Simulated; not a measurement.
# Structure of ZrPbO₃

ZrPbO₃, orthorhombic, space group Imma (No. 74); a = 5.771 Å, b = 8.086 Å and c = 5.829 Å. The picture shows the structure after relaxing cell and atoms with LDA.

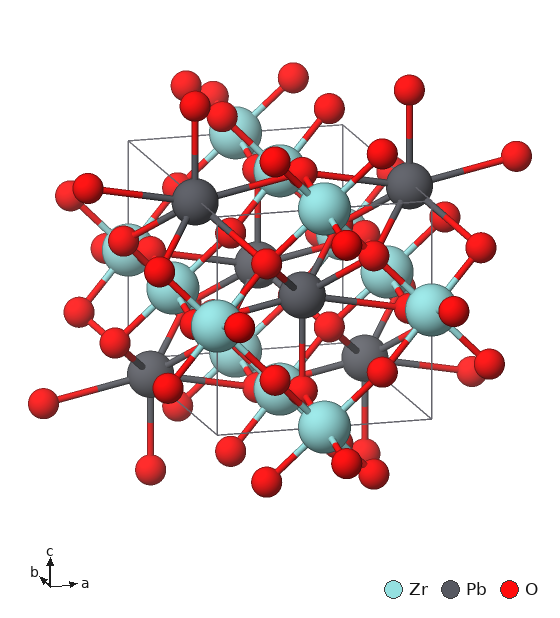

The frame is the conventional cell. Atoms beyond the cell are drawn where they complete the neighbours of those inside.

## Exercises

1. How many O atoms surround each Zr, and how are they arranged?
2. How many O atoms surround each Pb, and how far away?

## Answers

1. Six O, at the corners of an octahedron, 2.07–2.09 Å away.
2. Seven O, five at 2.55–2.57 Å and two at 2.94 Å.

The structure was constructed for the calculation and doesn't come from an experiment.

Run time: 27 s on 4 threads of Arm Neoverse V1, shared host (cell relaxation, LDA, ZrPbO3, 10 atoms, k-mesh 8×8×8, cutoff 420 eV).
